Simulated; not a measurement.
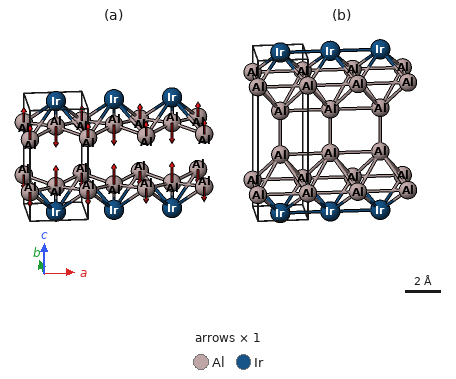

The structure of a crystal of Al4Ir (a generated structure, set up in P4/mmm) (coarse preliminary run) before (left) and after (right) a relaxation, at one scale. The red arrows give the displacements (the part carried along by the change of the cell is left out), at their true length.

A ball-and-stick model of the cell of the calculation, repeated 3 × 1 × 1 with one cell outlined, seen from a free direction.

The calculation used DFT PBE, scalar-relativistic, plane waves, PAW. Set-up: plane-wave cutoff 420 eV; k-point mesh 6 × 6 × 4; occupations gaussian; smearing width 0.1 eV; no spin polarisation; cell and atoms relaxed; force threshold 0.04 eV/Å; at most 70 steps.

Q: What changed between the two?

A: After 15 accepted moves (19 points after the start) the energy has fallen by 6214 meV per atom. The largest force component goes from 54 to 0.017 eV/Å. The pressure goes from 139.16 to 0.13 GPa. The line search rejected the trial steps at points 9, 16 of the run, counted from 0. The SCF was repeated twice at an unchanged geometry on a basis and grid sized afresh for the cell, which shifted the energy by 40.9 meV per atom at most. The largest moves relative to the cell, 1.30 Å, are those of Al atoms. Ir stays in place. The volume changes by +7.6 %, with a = b 3.376 → 2.907 Å (−13.9 %), c 6.704 → 9.731 Å (+45.2 %). Near-neighbour distances that change, for instance: Al–Ir 1.543 → 3.543 Å, Al–Al 3.618 → 2.645 Å, Al–Al 3.376 → 2.907 Å, Ir–Ir 3.376 → 2.907 Å. Near contacts open: Al–Ir (1.54 → 3.54 Å). Bond angles that change, for instance: Al–Al–Al 169.7° → 93.3°, Al–Al–Al 89.5° → 61.9°. The space group stays P4/mmm (No. 123).

The PBE cell relaxation behind this (5 atoms in its input) took 61 s of wall time on one thread of Arm Neoverse V1, with a peak memory of 0.36 GiB. Launch command: `dft run input.yaml --threads 1 --pin off --max-ram 2560MiB --backend cpu --events-out ev --progress --plain --runs-dir out`. The host was shared, and the program was a development build.
